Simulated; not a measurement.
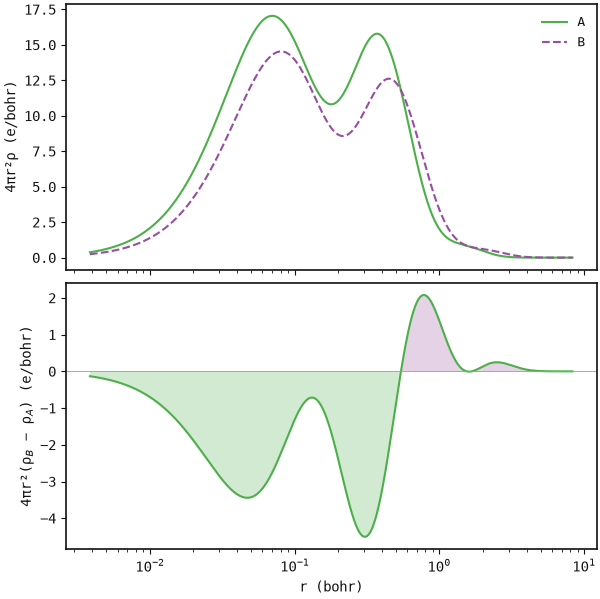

Two nuclei with the same 11 electrons, [Ne] 3s1 (high spin), were computed: Al²⁺; P⁴⁺. All numbers are computed, not measured: scalar-relativistic Kohn-Sham, LDA (Slater exchange, VWN5 correlation), spin-polarised, spherical densities, finite nucleus (the in-house radial solver).

The plot shows both radial densities and the radial density of run B less that of run A; on the logarithmic r axis, areas aren't charges.

Assign A and B and describe the change of the density.

Answer. A is P⁴⁺; B is Al²⁺. B holds 1.4 electrons more than A where the difference is positive (most at r = 0.78 bohr) and 1.4 electrons fewer where it is negative (most at r = 0.30 bohr), with no net change. The larger nuclear charge draws every shell in.

Timing: of two timed runs behind this, the shorter needed 3.3 s of wall time and the longer 3.5 s, on one thread (processor not recorded).
